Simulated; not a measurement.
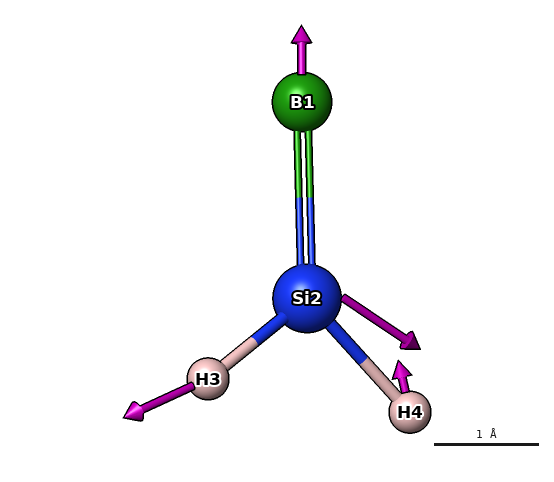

Arrows show the forces on the atoms, 0.4 Å of arrow for 1 eV/Å; forces under a tenth of the largest aren't drawn. State: neutral, doublet. Level of theory: PBE0-D4/def2-TZVPP.

### On which atom is the force largest, and how large is it?

On Si2: 2.44 eV/Å.

List the force components in the frame of the picture (x right, y up, z towards the viewer), in eV/Å.

| atom | Fx | Fy | Fz |
| --- | --- | --- | --- |
| B1 | −0.01 | 1.23 | −0.18 |
| Si2 | 1.89 | −1.27 | −0.87 |
| H3 | −1.70 | −0.78 | 1.07 |
| H4 | −0.19 | 0.82 | −0.01 |

The determinant isn't a pure spin state (⟨S²⟩ up to 1.32).

Cost: the PBE0-D4/def2-TZVPP run behind this (4 atoms in its input) needed 3.7 s of wall time on 4 threads (processor not recorded). The program was a development build.
